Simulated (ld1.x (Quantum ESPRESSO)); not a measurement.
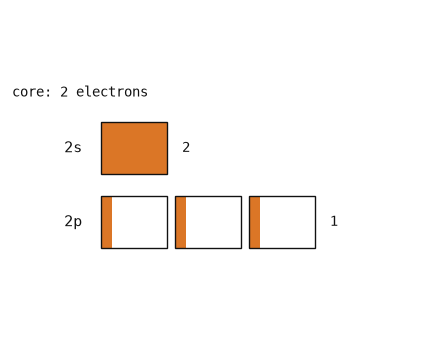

*The valence shells of the reference configuration: a box for each of the 2l + 1 orbitals, shaded by the share of the shell that is filled, with the electron count at the right. The shells are those of the unaltered input.*

## B: pseudopotential generation

- system: boron (B, Z = 5), core [He], reference valence 2s2 2p1, valence charge 3. (This line and the method describe the unaltered input from which the odd one was made.)
- method: RRKJ potential, PBE, non-relativistic, made with ld1.x (Quantum ESPRESSO) 7.5

### What the run reported

```
quantity                      value
 outcome     refused by the program
hardware  1 CPU thread, shared host
```

### What went wrong

This input holds a deliberate fault: core typed as [Kr] in place of [He]. The generator stopped with the message “el_config: wavefunction 2S found too many times”.

### The input
```
 &input
   title='B', zed=5., rel=0, dft='PBE', iswitch=3,
   config='[Kr] 2s2 2p1',
   nld=2, rlderiv=2.90, eminld=-3.0, emaxld=5.0, deld=0.02
 /
 &inputp
   pseudotype=2, tm=.false., rho0=0.02, lloc=1,
   nlcc=.true., new_core_ps=.true., rcore=1.30,
   file_pseudopw='B.UPF', file_wfcaegen='ae.wfc', file_wfcncgen='nc.wfc', file_beta='beta', file_chi='chi'
 /
2
2S  1  0   2.00   0.00  1.40  1.40  0.0
2P  2  1   1.00   0.00  2.65  2.65  0.0
 &test
   configts(1)='2s2 2p1'
 /
```

Launched with:
```bash
ld1.x < B.in > B.out
```

### Log
```
     Program LD1 v.7.5

 %%%%%%%%%%%%%%%%%%%%%%%%%%%%%%%%%%%%%%%%%%%%%%%%%%%%%%%%%%%%%%%%%%%%%%%%%%%%%%
     Error in routine el_config (9):
     wavefunction 2S found too many times
 %%%%%%%%%%%%%%%%%%%%%%%%%%%%%%%%%%%%%%%%%%%%%%%%%%%%%%%%%%%%%%%%%%%%%%%%%%%%%%

     stopping ...
```

The calculation behind this lasted 0.58 s of wall time on one thread (processor not recorded).
